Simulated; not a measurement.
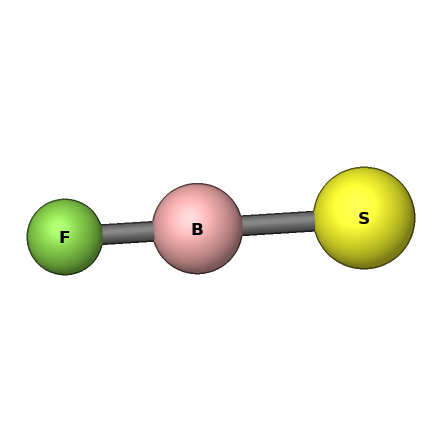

A ball-and-stick model of a molecule. Every bond is drawn as one stick, whatever its order.

Computed geometry: PBE0-D4/def2-TZVP optimisation.

Count the atoms of each element.

BSF, 3 atoms: 1 boron, 1 sulfur and 1 fluorine.

How many bonds of each kind are drawn?

1 B–S, 1 B–F. Sticks follow a distance rule.

What is the point group of this geometry?

C∞v.

The parts below concern this one geometry. Atoms keep their numbers from picture to picture.

### Vibrations

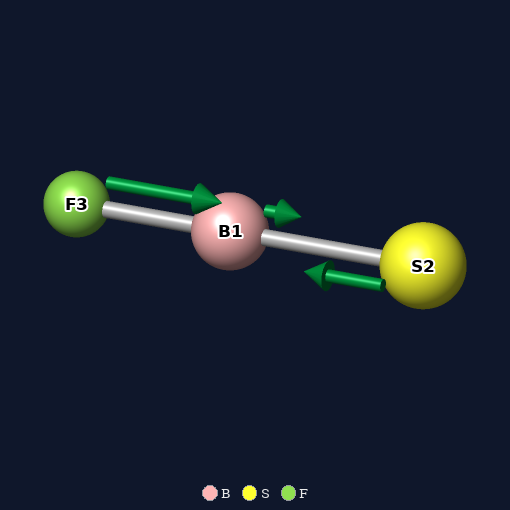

The arrows show one normal mode. Harmonic vibrations computed with RKS PBE0-D4/def2-TZVP at a stationary point of the same level.

Estimate its harmonic wavenumber.

756 cm⁻¹; it is mode 3 of 4 counted from the lowest.

### Dipole moment

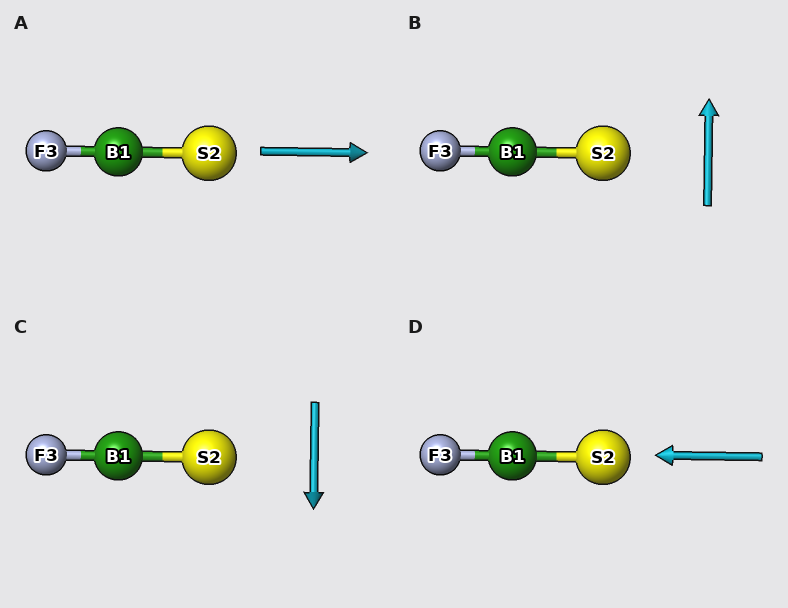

The same molecule four times, each with an arrow. Method: RKS PBE0-D4/def2-TZVP.

Which arrow points along the dipole moment, from the negative to the positive end?

D. The dipole moment is 1.18 D; it points from the side of S2 to the side of F3 (the outermost atoms at the two ends).

### Charges

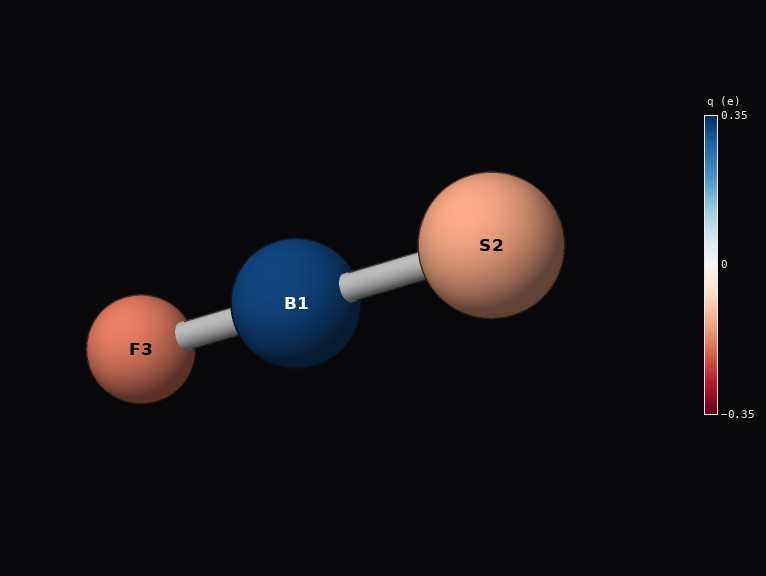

Atoms are coloured by their Mulliken charges. Method: RKS PBE0-D4/def2-TZVP.

Give the Mulliken charges atom by atom.

| atom | value (e) |
| --- | --- |
| B1 | 0.32 |
| S2 | −0.14 |
| F3 | −0.18 |

Mulliken values depend strongly on the basis set and can even reverse the polarity of a bond.

Wall-clock times with 3 atoms in the input: PBE0-D4/def2-TZVP relaxation, 3.6 s; PBE0-D4/def2-TZVP vibrational analysis, 7 s. They ran on 4 threads of Arm Neoverse V1. Launch command: `dft run in.yaml --threads 4 --pin off --events-out ev --progress --plain --max-ram 9574MiB`. Each time covers all that its run computed. The hosts were shared, and the program was a development build.
